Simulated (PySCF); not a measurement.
C4H5Cl (SMILES C[C@H]1C=C1Cl)

Input

```
{"job": {"kind": "uv", "xc": "PBE0", "basis": "def2-SVPD", "nstates": 5, "ntriplets": 0}, "charge": 0, "multiplicity": 1}
C     -1.399600    -0.427100     0.190400
C     -0.090400    -0.074800    -0.502700
C      0.876200     0.882400     0.124100
C      1.258700    -0.368100     0.172400
Cl     2.542100    -1.459200     0.411700
H     -1.552900    -0.587400     1.256300
H     -2.145000     0.265300    -0.046800
H     -1.825200    -1.321000    -0.289900
H     -0.238100    -0.157000    -1.565800
H      0.723900     1.838000     0.619600
```

Run with:

```sh
OMP_NUM_THREADS=1 python probes_run.py task.json out
```

Geometry: GFN2-xTB, MD frame at 250 fs, 300 K.

Computed with PySCF, PBE0/def2-SVPD, SCF density, gas phase.

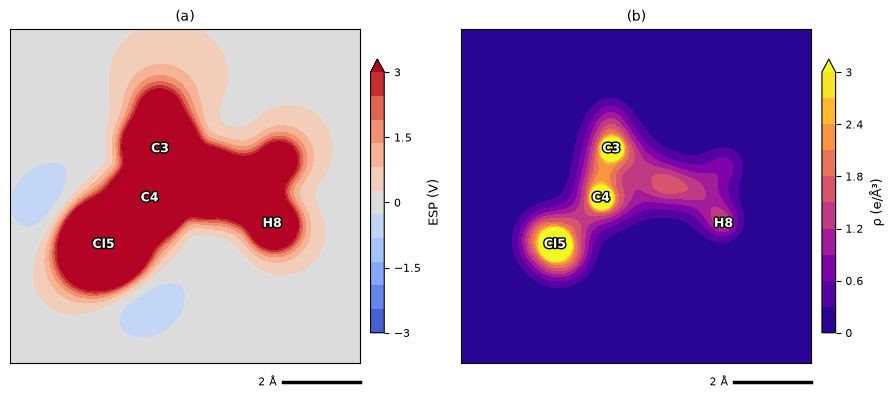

Figure 1. (a) molecular electrostatic potential; (b) total electron density on the plane of atoms C3, C4 and Cl5.

**Interpret the plot.**

Atoms in the plane: C, Cl and H. C–C (1.31 Å): the density is about 2.2 e/Å³ at the midpoint. C–Cl (1.70 Å): ρ at the midpoint is about 1.5 e/Å³. In this plane, outside the dense part of the molecule, the potential is most negative (−0.4 V) near Cl5.

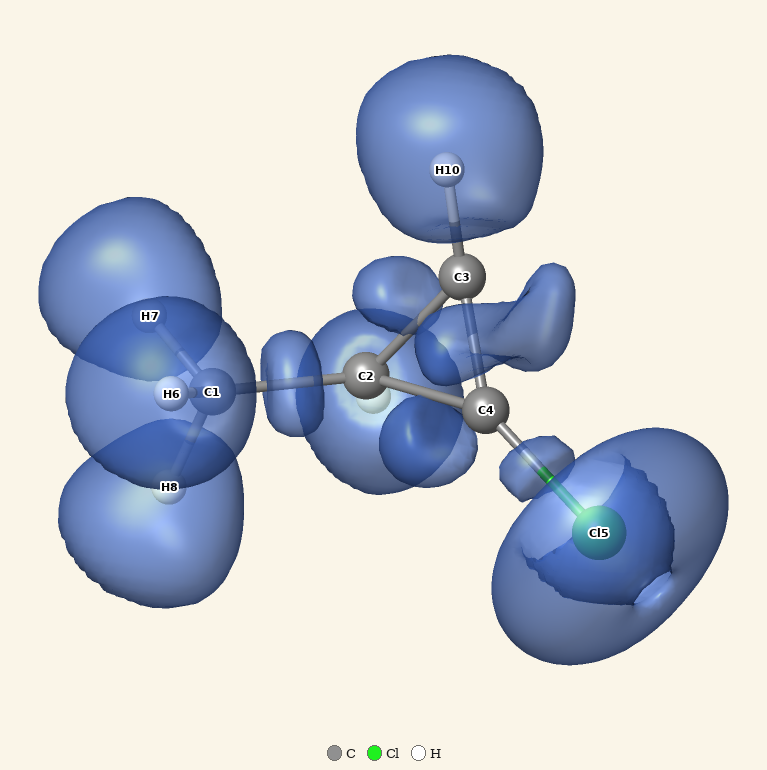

Figure 2. Isosurface of the ELF at 0.8 (blue), seen at a tilt. Core shells and regions of very low density are left out.

**Identify the bonds, lone pairs and shells in this picture.**

The surface consists of four regions between bonded C–C atoms (shared pairs), one region between bonded C–Cl atoms (shared pairs), five regions around hydrogen nuclei and one ring or bowl of non-bonding electrons around Cl.


C–C (1.31 Å): the ELF peaks at about 0.85 between the atoms: a multiple bond. C–Cl (1.70 Å): the ELF peaks at about 0.90 between the atoms (a covalent bond).

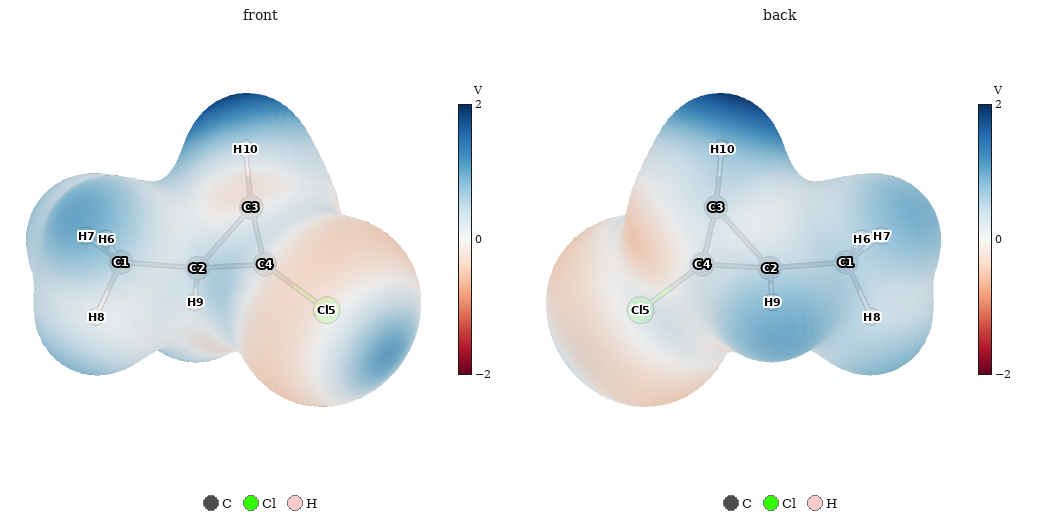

Figure 3. The electrostatic potential painted on the density surface at 0.004 e/bohr³, seen from the front and from behind; red is negative and blue positive.

**Where is the surface potential most negative and most positive?**

The most negative region (about −0.4 V, or −9 kcal/mol for a unit charge) lies over C3, C4 and Cl5, the most positive (about +1.8 V, or +42 kcal/mol for a unit charge) over H10. Cl5 shows a σ-hole: about +1.1 V, or +25 kcal/mol for a unit charge at the tip opposite its bond, against about −0.4 V, or −9 kcal/mol for a unit charge on its flanks.

**How polar is the molecule by this calculation?**

Its dipole moment is 1.35 D.

Cost: the TDDFT PBE0/def2-SVPD run behind this (10 atoms in its input) needed 39 s on one thread (processor not recorded).
